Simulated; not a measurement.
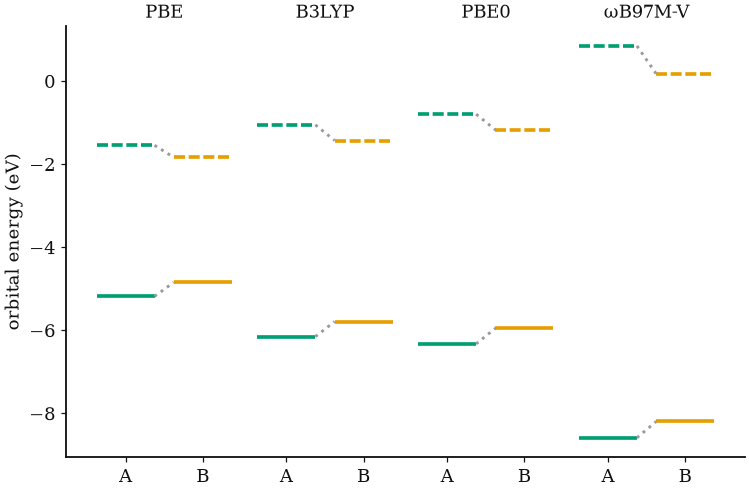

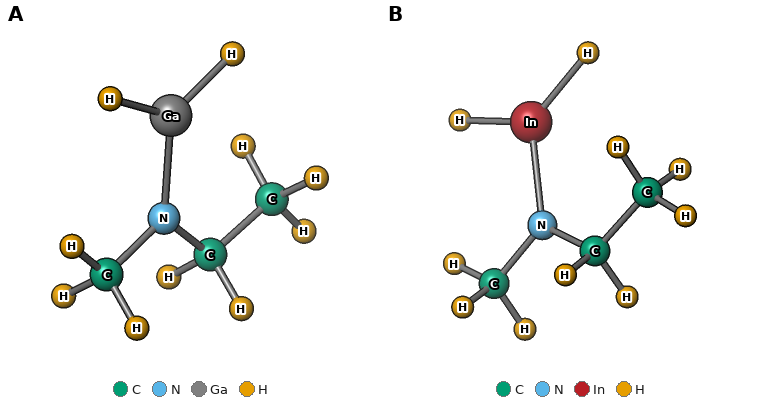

One change: A, C₃H₁₀GaN (SMILES CC[N](C)[GaH2]), becomes B, C₃H₁₀InN (SMILES CC[N](C)[InH2]). GaH₂ on N is replaced by InH₂. HOMO (solid) and LUMO (dashed) computed in def2-TZVPP at PBE0-D4/def2-TZVP geometries, both minima by their frequencies, gas phase. Empty levels above zero depend strongly on the basis.

What does the change do to HOMO and LUMO?

PBE: the HOMO rises by 0.34 eV, the LUMO falls by 0.29 eV, and the separation goes from 3.64 to 3.01 eV. B3LYP: the HOMO rises by 0.36 eV, the LUMO falls by 0.38 eV, and the separation goes from 5.10 to 4.36 eV. PBE0: the HOMO rises by 0.38 eV, the LUMO falls by 0.38 eV, and the separation goes from 5.53 to 4.78 eV. ωB97M-V: the HOMO rises by 0.39 eV, the LUMO falls by 0.67 eV, and the separation goes from 9.44 to 8.37 eV.

Do the functionals agree on the effect?

They agree on the direction for both levels; the HOMO shift lies between 0.34 and 0.39 eV and the LUMO shift between −0.67 and −0.29 eV, while the separations themselves differ by up to 5.8 eV between functionals.

Known limits of this run: core potentials past krypton; spin-orbit coupling is left out, and with In it can shift these values; one conformer of each flexible molecule.
